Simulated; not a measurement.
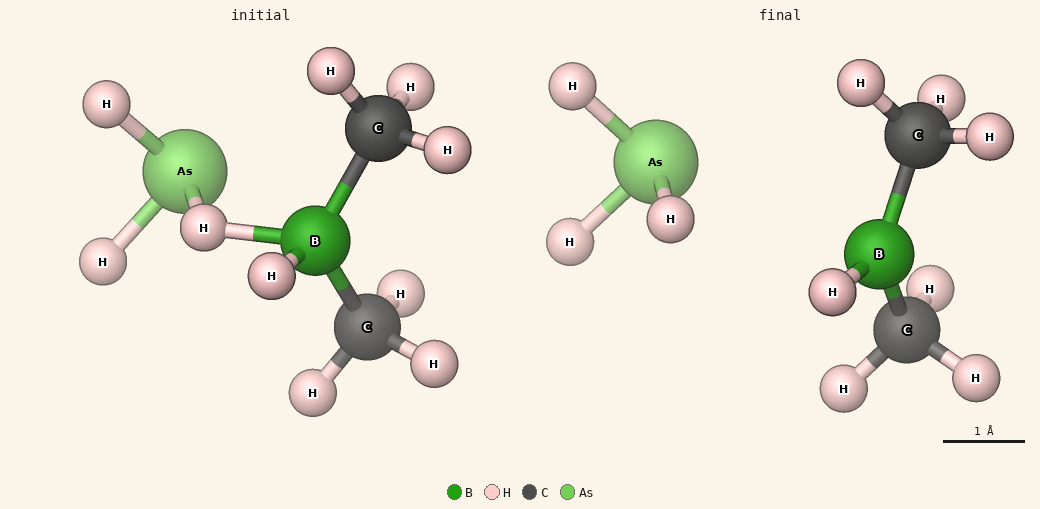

The structure of C2H10AsB (started from a transition state, displaced along its imaginary mode) before (left) and after (right) a relaxation, at one scale.

The picture is a ball-and-stick view, seen at a tilt.

Level of theory: RKS PBE0-D4/def2-TZVP. Set-up: force threshold 0.005 eV/Å; at most 200 steps.

**What changed between the two?**

After 22 geometry steps the energy has fallen by 0.553 eV. The largest force component goes from 3.2 to 0.0013 eV/Å. The largest moves after the best rigid fit, 0.81 Å, are those of H atoms. By element the largest moves are H 0.81 Å, As 0.64 Å, B 0.63 Å, C 0.27 Å. Near-neighbour distances that change, for instance: B–H 1.407 → 2.689 Å, As–B 2.354 → 3.548 Å, As–C 3.015 → 3.818 Å, B–H 1.116 → 1.205 Å. Bonds break, among them: B–H (1.41 → 2.69 Å). Among the angles between lasting bonds that change: H–As–H 82.6° → 91.7°, C–B–C 119.1° → 123.7°, H–B–C 115.4° → 118.0°.

The PBE0-D4/def2-TZVP run behind this (14 atoms in its input) took 2.2 min on 8 threads of Intel Xeon at 2.5 GHz. The command was `dft run in.yaml --threads 8 --pin off --events-out ev --progress --plain --max-ram 19148MiB`. The host was shared with other jobs. The program was a development build.
